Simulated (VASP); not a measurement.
# A vacancy on the Tc site in a supercell of Tc, part 3 of 3

How easily does a vacancy on the Tc site form in Tc? The host is relaxed first, then a supercell is run with and without the defect.

VASP 6.6.1; PBEsol; plane waves and PAW (Tc).

So far. Step 2 (The host at zero pressure): The run ended after 8 ionic steps, 0.025 eV below its first step, once forces and stress met EDIFFG = -0.02. Step 3 (The perfect supercell): The host is treated as a metal, as its relaxation found a gap under 0.3 eV or none, and only the neutral defect is run.

### Step 4. Relaxing the defect

System of this step: Tc. The cell holds 63 atoms: 63 Tc. Its edges and angles: a = 10.861 Å, b = 10.861 Å, c = 8.685 Å, α = 90.0°, β = 90.0°, γ = 120.0°. It derives from Tc. Nearest the centre at fractional (0.000, 0.000, 0.000): Tc39 at 2.68 Å, Tc38 at 2.68 Å, Tc63 at 2.68 Å, Tc62 at 2.68 Å, Tc33 at 2.68 Å, Tc32 at 2.68 Å, Tc30 at 2.72 Å, Tc10 at 2.72 Å.

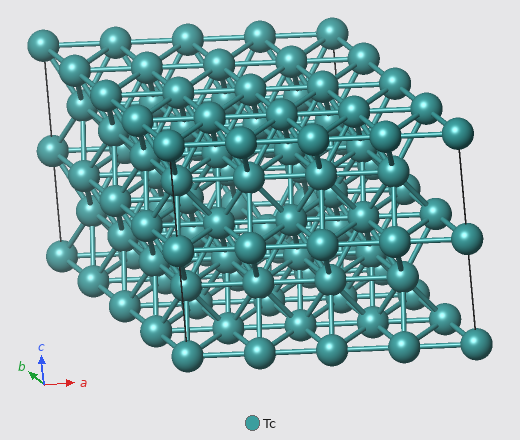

The cell of this step (technetium teal). Some periodic images of atoms are drawn too.

The host is treated as a metal, since its gap is under 0.3 eV or closed. The run keeps 12 symmetry operations, which cuts the number of k-points but bars distortions that break them. The atoms relax at the host's fixed cell.

INCAR reads:

```
SYSTEM = Tc
PREC = Normal
ENCUT = 300
EDIFF = 1E-05
NELM = 120
ISMEAR = 1
SIGMA = 0.2
LREAL = Auto
ALGO = Fast
GGA = PS
NBANDS = 264
LASPH = .TRUE.
LORBIT = 11
LWAVE = .FALSE.
LCHARG = .TRUE.
KPAR = 4
NCORE = 2
IBRION = 2
NSW = 50
ISIF = 2
EDIFFG = -0.03
POTIM = 0.4
MAXMIX = 40
ISYM = 2
```

POSCAR reads:

```
Tc
1.0
   10.8614990060      0.0000000000      0.0000000000
   -5.4307495032      9.4063340624      0.0000000000
    0.0000000000      0.0000000000      8.6847348524
Tc
63
Direct
    0.0000000000      0.0000000000      0.5000000000
    0.0000000000      0.2500000000      0.0000000000
    0.0000000000      0.2500000000      0.5000000000
    0.0000000000      0.5000000000      0.0000000000
    0.0000000000      0.5000000000      0.5000000000
    0.0000000000      0.7500000000      0.0000000000
    0.0000000000      0.7500000000      0.5000000000
    0.2500000000      0.0000000000      0.0000000000
    0.2500000000      0.0000000000      0.5000000000
    0.2500000000      0.2500000000      0.0000000000
    0.2500000000      0.2500000000      0.5000000000
    0.2500000000      0.5000000000      0.0000000000
    0.2500000000      0.5000000000      0.5000000000
    0.2500000000      0.7500000000      0.0000000000
    0.2500000000      0.7500000000      0.5000000000
    0.5000000000      0.0000000000      0.0000000000
    0.5000000000      0.0000000000      0.5000000000
    0.5000000000      0.2500000000      0.0000000000
    0.5000000000      0.2500000000      0.5000000000
    0.5000000000      0.5000000000      0.0000000000
    0.5000000000      0.5000000000      0.5000000000
    0.5000000000      0.7500000000      0.0000000000
    0.5000000000      0.7500000000      0.5000000000
    0.7500000000      0.0000000000      0.0000000000
    0.7500000000      0.0000000000      0.5000000000
    0.7500000000      0.2500000000      0.0000000000
    0.7500000000      0.2500000000      0.5000000000
    0.7500000000      0.5000000000      0.0000000000
    0.7500000000      0.5000000000      0.5000000000
    0.7500000000      0.7500000000      0.0000000000
    0.7500000000      0.7500000000      0.5000000000
    0.0833333300      0.1666666700      0.2500000000
    0.0833333300      0.1666666700      0.7500000000
    0.0833333300      0.4166666700      0.2500000000
    0.0833333300      0.4166666700      0.7500000000
    0.0833333300      0.6666666700      0.2500000000
    0.0833333300      0.6666666700      0.7500000000
    0.0833333300      0.9166666700      0.2500000000
    0.0833333300      0.9166666700      0.7500000000
    0.3333333300      0.1666666700      0.2500000000
    0.3333333300      0.1666666700      0.7500000000
    0.3333333300      0.4166666700      0.2500000000
    0.3333333300      0.4166666700      0.7500000000
    0.3333333300      0.6666666700      0.2500000000
    0.3333333300      0.6666666700      0.7500000000
    0.3333333300      0.9166666700      0.2500000000
    0.3333333300      0.9166666700      0.7500000000
    0.5833333300      0.1666666700      0.2500000000
    0.5833333300      0.1666666700      0.7500000000
    0.5833333300      0.4166666700      0.2500000000
    0.5833333300      0.4166666700      0.7500000000
    0.5833333300      0.6666666700      0.2500000000
    0.5833333300      0.6666666700      0.7500000000
    0.5833333300      0.9166666700      0.2500000000
    0.5833333300      0.9166666700      0.7500000000
    0.8333333300      0.1666666700      0.2500000000
    0.8333333300      0.1666666700      0.7500000000
    0.8333333300      0.4166666700      0.2500000000
    0.8333333300      0.4166666700      0.7500000000
    0.8333333300      0.6666666700      0.2500000000
    0.8333333300      0.6666666700      0.7500000000
    0.8333333300      0.9166666700      0.2500000000
    0.8333333300      0.9166666700      0.7500000000
```

KPOINTS reads:

```
Automatic mesh
0
Gamma
4 4 4
0 0 0
```

The projector-augmented-wave data sets are Tc (PBE family, release 64).

Launch:

```
$ mpirun -np 8 vasp_std
```

The log of the run:

```text
[banner, memory and clock lines left out]
running    8 mpi-ranks, on    1 nodes
 distrk:  each k-point on    2 cores,    4 groups
 distr:  one band on    2 cores,    1 groups

 POSCAR found type information on POSCAR Tc
 POSCAR found :  1 types and      63 ions
 [... a notice as in an earlier step ...]

 LDA part: xc-table for (Slater+PW92), standard interpolation
 POSCAR, INCAR and KPOINTS ok, starting setup
 FFT: planning ... GRIDC
 FFT: planning ... GRID_SOFT
 FFT: planning ... GRID
 WAVECAR not read
 entering main loop
       N       E                     dE             d eps       ncg     rms          rms(c)
DAV:   1     0.129508508257E+04    0.12951E+04   -0.14497E+05  6400   0.970E+02
DAV:   2    -0.549401106899E+03   -0.18445E+04   -0.17356E+04  6736   0.234E+02
DAV:   3    -0.746837351703E+03   -0.19744E+03   -0.18157E+03  9856   0.537E+01
DAV:   4    -0.758324619161E+03   -0.11487E+02   -0.10944E+02  8872   0.138E+01
DAV:   5    -0.758722812616E+03   -0.39819E+00   -0.39201E+00  9056   0.262E+00    0.141E+02
RMM:   6    -0.719183420600E+03    0.39539E+02   -0.73204E+01  6337   0.171E+01    0.514E+01
RMM:   7    -0.730896836844E+03   -0.11713E+02   -0.10324E+02  6979   0.145E+01    0.269E+01
RMM:   8    -0.707650039862E+03    0.23247E+02   -0.34438E+01  6537   0.820E+00    0.269E+00
RMM:   9    -0.709126919837E+03   -0.14769E+01   -0.17434E+01  8560   0.388E+00    0.434E+00
RMM:  10    -0.708694437969E+03    0.43248E+00   -0.12173E+00  6951   0.150E+00    0.253E+00
RMM:  11    -0.708559250206E+03    0.13519E+00   -0.51995E-01  7660   0.833E-01    0.134E+00
RMM:  12    -0.708534833191E+03    0.24417E-01   -0.32353E-01  8404   0.587E-01    0.986E-01
RMM:  13    -0.708529634810E+03    0.51984E-02   -0.62649E-02  7692   0.312E-01    0.802E-01
RMM:  14    -0.708518070024E+03    0.11565E-01   -0.14269E-02  6883   0.172E-01    0.404E-01
RMM:  15    -0.708515778393E+03    0.22916E-02   -0.14366E-02  7994   0.126E-01    0.207E-01
RMM:  16    -0.708515834776E+03   -0.56383E-04   -0.22710E-03  7069   0.644E-02    0.173E-01
RMM:  17    -0.708515627753E+03    0.20702E-03   -0.22648E-03  8517   0.485E-02    0.105E-01
RMM:  18    -0.708515552104E+03    0.75649E-04   -0.75013E-04  8361   0.293E-02    0.590E-02
RMM:  19    -0.708515530813E+03    0.21291E-04   -0.38122E-04  8469   0.199E-02    0.226E-02
RMM:  20    -0.708515535075E+03   -0.42626E-05   -0.97007E-05  5949   0.103E-02
   1 F= -.70851554E+03 E0= -.70850393E+03  d E =-.708516E+03
 curvature:   0.00 expect dE= 0.000E+00 dE for cont linesearch  0.000E+00
 trial: gam= 0.00000 g(F)=  0.936E-01 g(S)=  0.000E+00 ort = 0.000E+00 (trialstep = 0.100E+01)
 search vector abs. value=  0.936E-01
 bond charge predicted
       N       E                     dE             d eps       ncg     rms          rms(c)
DAV:   1    -0.708576748869E+03   -0.61218E-01   -0.11175E+01  6728   0.506E+00    0.653E-01
RMM:   2    -0.708586412040E+03   -0.96632E-02   -0.16464E-01  6422   0.826E-01    0.522E-01
RMM:   3    -0.708586584045E+03   -0.17200E-03   -0.50643E-02  7686   0.329E-01    0.336E-01
RMM:   4    -0.708585179664E+03    0.14044E-02   -0.13526E-02  7488   0.162E-01    0.178E-01
RMM:   5    -0.708585234433E+03   -0.54768E-04   -0.60687E-03  7591   0.987E-02    0.101E-01
RMM:   6    -0.708585166048E+03    0.68385E-04   -0.17113E-03  7759   0.540E-02    0.373E-02
RMM:   7    -0.708585176524E+03   -0.10476E-04   -0.54170E-04  8492   0.252E-02    0.189E-02
RMM:   8    -0.708585183866E+03   -0.73421E-05   -0.12076E-04  6492   0.119E-02    0.124E-02
RMM:   9    -0.708585184383E+03   -0.51779E-06   -0.26334E-05  3907   0.727E-03
   2 F= -.70858518E+03 E0= -.70857429E+03  d E =-.696493E-01
[...]
3 F= -.70860570E+03 E0= -.70859543E+03  d E =-.901683E-01
[...]
4 F= -.70860588E+03 E0= -.70859566E+03  d E =-.903415E-01
[...]
5 F= -.70861366E+03 E0= -.70860384E+03  d E =-.778154E-02
[...]
6 F= -.70861566E+03 E0= -.70860612E+03  d E =-.978227E-02
[...]
7 F= -.70861568E+03 E0= -.70860617E+03  d E =-.979984E-02
 curvature:  -1.14 expect dE=-0.132E-02 dE for cont linesearch -0.172E-05
 trial: gam= 0.13846 g(F)=  0.116E-02 g(S)=  0.000E+00 ort =-0.122E-03 (trialstep = 0.137E+01)
 search vector abs. value=  0.131E-02
 bond charge predicted
       N       E                     dE             d eps       ncg     rms          rms(c)
DAV:   1    -0.708616735902E+03   -0.10623E-02   -0.27796E-01  6528   0.808E-01    0.947E-02
RMM:   2    -0.708616918316E+03   -0.18241E-03   -0.35377E-03  6411   0.129E-01    0.694E-02
RMM:   3    -0.708617024516E+03   -0.10620E-03   -0.15892E-03  7184   0.586E-02    0.723E-02
RMM:   4    -0.708616983840E+03    0.40676E-04   -0.48688E-04  7292   0.303E-02    0.408E-02
RMM:   5    -0.708616975115E+03    0.87248E-05   -0.17579E-04  7517   0.154E-02    0.280E-02
RMM:   6    -0.708616967029E+03    0.80860E-05   -0.52710E-05  5034   0.921E-03
   8 F= -.70861697E+03 E0= -.70860747E+03  d E =-.129058E-02
 trial-energy change:   -0.001291  1 .order   -0.001226   -0.001561   -0.000891
 step:   2.2956(harm=  3.1933)  dis= 0.00332  next Energy=  -708.617288 (dE=-0.161E-02)
 reached required accuracy - stopping structural energy minimisation
```

The job ended after 6.7 min (8 MPI ranks of Intel Xeon 6975P-C (Granite Rapids), shared host; peak memory 4.3 GiB).

Parts of OUTCAR (step 4):

```text
 Subroutine GETGRP returns: Found 12 space group operations
 (whereof 12 operations were pure point group operations)

The static configuration has the point symmetry D_3h.

 Found     12 irreducible k-points:

   k-points           NKPTS =     12   k-points in BZ     NKDIM =     12   number of bands    NBANDS=    264

   NELECT =     441.0000    total number of electrons

 E-fermi :  13.2918

 k-point     1 :       0.0000    0.0000    0.0000
  band No.  band energies     occupation
    ...
    224      13.1332      1.97646
    225      13.1332      1.97645
    226      13.2895      1.01942
    227      13.3437      0.57604
    228      13.3437      0.57604
    229      13.3905      0.26675
    230      13.3905      0.26674
    231      13.4426      0.04526
    232      13.4492      0.02670
    233      13.4887     -0.04692
    ...

 k-point     2 :       0.2500    0.0000    0.0000
  band No.  band energies     occupation
    ...
    230      13.2781      1.11526
    231      13.2886      1.02679
    232      13.2941      0.98014
    233      13.3412      0.59523
    234      13.3428      0.58352
    235      13.3918      0.25947
    236      13.3973      0.22996
    237      13.4381      0.05894
    238      13.4715     -0.02228
    239      13.6771     -0.02012
    ...

  Total       -8.9809713     -8.9809713    -15.1134614      0.0000000      0.0000000      0.0000000
  in kB      -16.2168748    -16.2168748    -27.2902677      0.0000000      0.0000000      0.0000000
  external PRESSURE =     -19.9080057 kB  Pullay stress =       0.0000000 kB

 POSITION                                       TOTAL-FORCE (eV/Angst)
 -----------------------------------------------------------------------------------
     -5.43075      9.40633      4.34237         0.000000      0.000000      0.000000
     -1.32744      2.33922      0.00000        -0.016118      0.000065     -0.000000
     -1.34496      2.34366      4.34237         0.010724     -0.002899      0.000000
     -2.71035      4.70607      0.00000         0.001207      0.000697      0.000000
     -2.71284      4.70463      4.34237        -0.003322     -0.001918      0.000000
     -4.06864      7.08712      0.00000        -0.008003     -0.013991     -0.000000
     -4.07356      7.06974      4.34237         0.002851      0.010737     -0.000000
     -2.74120      9.38632      0.00000         0.008116      0.013926     -0.000000
     -2.72860      9.39927      4.34237        -0.007873     -0.007838     -0.000000
      1.32744      2.33922      0.00000         0.016118      0.000065      0.000000
      1.34496      2.34366      4.34237        -0.010724     -0.002899      0.000000
     -0.00000      4.70011      0.00000         0.000000     -0.011298      0.000000
     -0.00000      4.70941      4.34237        -0.000000      0.011295     -0.000000
     -1.36033      7.05628      0.00000        -0.009785      0.005649      0.000000
     -1.35228      7.05163      4.34237         0.009782     -0.005648      0.000000
     -0.00000      9.40053      0.00000         0.000000     -0.001394      0.000000
     -0.00000      9.40341      4.34237        -0.000000      0.003836     -0.000000
      4.07859      2.35478      0.00000         0.010600      0.006120     -0.000000
      4.06447      2.34662      4.34237         0.015202      0.008777      0.000000
      2.71035      4.70607      0.00000        -0.001207      0.000697      0.000000
      2.71284      4.70463      4.34237         0.003322     -0.001918      0.000000
      1.36033      7.05628      0.00000         0.009785      0.005649      0.000000
      1.35228      7.05163      4.34237        -0.009782     -0.005648      0.000000
      2.74120      9.38632      0.00000        -0.008116      0.013926     -0.000000
      2.72860      9.39927      4.34237         0.007873     -0.007838     -0.000000
      6.78291      2.35478      0.00000        -0.010600      0.006120     -0.000000
      6.79703      2.34662      4.34237        -0.015202      0.008777      0.000000
      5.43075      4.69678      0.00000         0.000000     -0.012240     -0.000000
      5.43075      4.71309      4.34237         0.000000     -0.017553      0.000000
      4.06864      7.08712      0.00000         0.008003     -0.013991     -0.000000
      4.07356      7.06974      4.34237        -0.002851      0.010737      0.000000
     -0.00000      1.53808      2.14484        -0.000000      0.003433     -0.015806
     -0.00000      1.53808      6.53989        -0.000000      0.003433      0.015806
     -1.35848      3.91919      2.17430         0.003162     -0.001601      0.008609
     -1.35848      3.91919      6.51044         0.003162     -0.001601     -0.008609
     -2.71587      6.27026      2.17430         0.000195      0.003539      0.008609
     -2.71587      6.27026      6.51044         0.000195      0.003539     -0.008609
     -4.09874      8.63730      2.14484         0.002973     -0.001717     -0.015806
[...]
-----------------------------------------------------------------------------------
    total drift:                                0.000064     -0.000037      0.000000

  FREE ENERGIE OF THE ION-ELECTRON SYSTEM (eV)
  ---------------------------------------------------
  free  energy   TOTEN  =      -708.6169670289 eV

  energy  without entropy=     -708.5884750948  energy(sigma->0) =     -708.60746972

 total charge
# of ion       s       p       d       tot
------------------------------------------
    1        0.597   0.748   5.505   6.850
    2        0.590   0.690   5.482   6.761
    3        0.589   0.748   5.493   6.831
    4        0.584   0.750   5.493   6.827
    5        0.592   0.749   5.494   6.835
    6        0.590   0.690   5.482   6.761
    7        0.589   0.748   5.493   6.831
    8        0.590   0.690   5.482   6.761
    9        0.589   0.748   5.493   6.831
   10        0.590   0.690   5.482   6.761
   11        0.589   0.748   5.493   6.831
   12        0.593   0.753   5.501   6.846
   13        0.594   0.753   5.505   6.851
   14        0.593   0.753   5.501   6.846
   15        0.594   0.753   5.505   6.851
   16        0.584   0.750   5.493   6.827
   17        0.592   0.749   5.494   6.835
   18        0.591   0.741   5.495   6.828
   19        0.592   0.744   5.492   6.828
   20        0.584   0.750   5.493   6.827
   21        0.592   0.749   5.494   6.835
   22        0.593   0.753   5.501   6.846
   23        0.594   0.753   5.505   6.851
   24        0.590   0.690   5.482   6.761
   25        0.589   0.748   5.493   6.831
   26        0.591   0.741   5.495   6.828
   27        0.592   0.744   5.492   6.828
   28        0.591   0.741   5.495   6.828
   29        0.592   0.744   5.492   6.828
   30        0.590   0.690   5.482   6.761
   31        0.589   0.748   5.493   6.831
   32        0.589   0.694   5.478   6.761
   33        0.589   0.694   5.478   6.761
   34        0.591   0.743   5.494   6.828
   35        0.591   0.743   5.494   6.828
   36        0.591   0.743   5.494   6.828
   37        0.591   0.743   5.494   6.828
[...]
--------------------------------------------------
tot         37.266  46.431 346.036 429.733

[... 6 parts as in an earlier step ...]

[... 6 further parts left out ...]
```

This run has no spin polarisation. Its electron count is odd, so without a moment it is a metal by construction. The run keeps the 12 symmetry operations of its start, so it cannot find a distortion of lower symmetry.

Step by step:

```csv
step,energy less that of the first step (eV),largest force (eV/Å)
1,0.0000,0.4157
2,-0.0696,0.2260
3,-0.0902,0.1102
4,-0.0903,0.1190
5,-0.0981,0.0577
6,-0.1001,0.0320
7,-0.1001,0.0327
8,-0.1014,0.0298
```

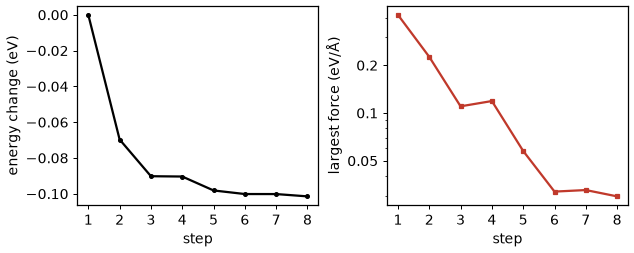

Energy and largest force along the relaxation.

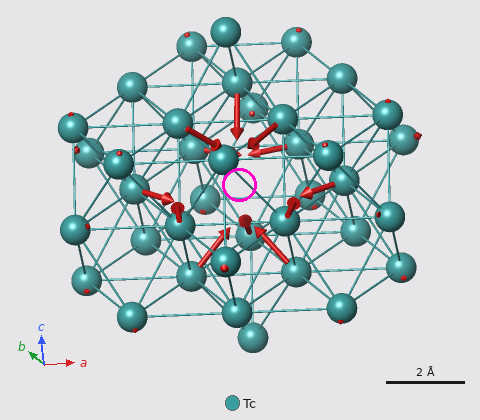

Displacements in the relaxation near the centre, exaggerated; the longest in the cell stands for 0.04 Å. A ring marks the centre wherever it is empty.

The atoms that moved most (Å):

```csv
atom,dx,dy,dz,length
Tc62,0.026,0.015,-0.026,0.040
Tc63,0.026,0.015,0.026,0.040
Tc38,-0.026,0.015,-0.026,0.040
Tc39,-0.026,0.015,0.026,0.040
Tc32,0.000,-0.030,-0.026,0.040
Tc33,0.000,-0.030,0.026,0.040
Tc10,-0.030,-0.012,0.000,0.033
Tc8,-0.026,-0.020,0.000,0.033
```

Numbers from this step:

* electronic steps: 62
* electrons: 441
* free energy (TOTEN): -708.6170 eV
* energy at zero smearing: -708.6075 eV
* Fermi energy: 13.29 eV

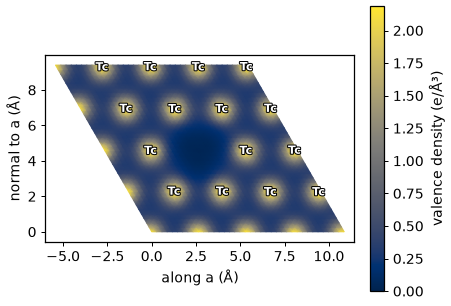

Valence density in the ab plane at fractional z = 0.000, through the centre, with atoms of Tc within 0.45 Å of it. It is the smooth field of the valence electrons, not physical close to the nuclei.

The run ended after 8 ionic steps, 0.101 eV below its first step, once the forces on the free atoms met EDIFFG = -0.03.

The 12 first neighbours (Tc) lie 2.70 Å from the site on average (2.68 to 2.72) in the perfect crystal and 2.66 Å on average after the relaxation (-1.2 %).

### Step 5. Putting the energies together

This step: point defect, PBEsol; plane waves and PAW (VASP 6.6.1).

Derived from the runs above.

This step gave:

```
formation energy of the neutral defect : 2.986 eV
```

Formation energy:

```csv
formation energy (eV),largest move (Å)
2.986,0.03966
```

E_f is E(defect cell) less E(perfect cell), corrected for the atoms exchanged with their references.

References, in eV an atom: Tc -11.295 (the host). They were run at the supercell's cutoff and functional, without U, and count each element from its own phase.

### Step 6. Outcome

- formation energy at charge 0: 2.986 eV

In words: A vacancy on the Tc site costs 2.99 eV, with every exchanged atom at the energy of its element. The 12 first neighbours (Tc) lie 2.70 Å from the site on average (2.68 to 2.72) in the perfect crystal and 2.66 Å on average after the relaxation (-1.2 %). With metallic smearing the value can move by tenths of an eV with the k mesh. The supercell of 64 atoms is small, so interactions between images remain.

[Lines on the potential files, build, host, timing and source positions are cut from VASP's logs without a mark.]

[Logs are printed without paths, hosts, clocks, repeated set-up lines and the standing remarks that a program may print on its own settings, such as how far it seeks lower states.]

[Hosts, paths, dates, database ids (printed as entryN), source tags and the programs' standing remarks are cut or masked in the printed files.]

[Runs that stopped without an error message from VASP are left out.]

[In band tables of VASP the shares of atoms and orbitals are scaled to a sum of 1 inside the atoms' spheres.]
